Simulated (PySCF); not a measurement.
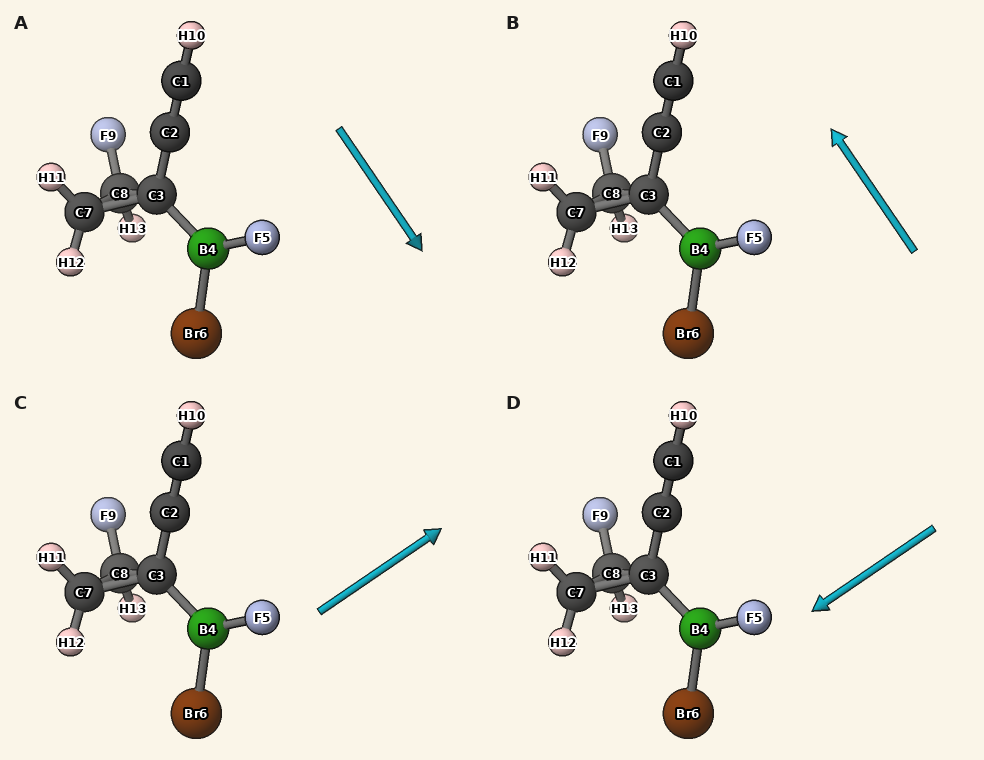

The same molecule four times, each with an arrow. Computed geometry: GFN2-xTB optimisation. No frequency run is at hand to confirm it as a minimum. Properties computed with B3LYP/def2-SVPD, gas phase (PySCF 2.14.0).

Which arrow points along the dipole moment, from the negative to the positive end?

D. The dipole moment is 1.55 D; it points from the side of H10 to the side of H12 (the outermost atoms at the two ends).

The geometry is semi-empirical. Around B, Br such bond lengths and angles can be off by a tenth of an ångström or more and by several degrees, and values that hang on the shape move with them.

The TDDFT B3LYP/def2-SVPD run behind this (13 atoms in its input) took 2.6 min of wall time on one thread of Intel Xeon at 2.5 GHz, with a peak memory of 0.91 GiB. The host was shared with other jobs.
